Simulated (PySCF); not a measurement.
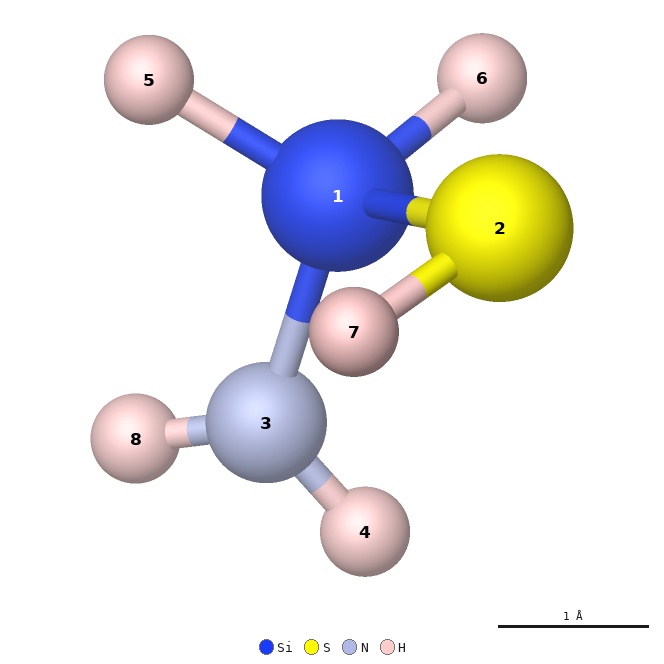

Numbered structure. The geometry was computed by an optimisation with PBE0-D4/def2-TZVP. No frequency run is at hand to confirm it as a minimum.

Q: Describe the coordination of atom 2.

A: S2 has 2 neighbours (Si1 at 2.13, H7 at 1.34 Å); the arrangement is bent.

Q: Describe the coordination of atom 1.

A: Si1 has 4 neighbours (S2 at 2.13, N3 at 1.71, H5 at 1.48, H6 at 1.49 Å); the arrangement is tetrahedral.

Time and hardware: the PBE0-D4/def2-TZVP run behind this (8 atoms in its input) took 3.2 min (wall time) on 4 threads of Arm Neoverse V2. The host was shared with other jobs.
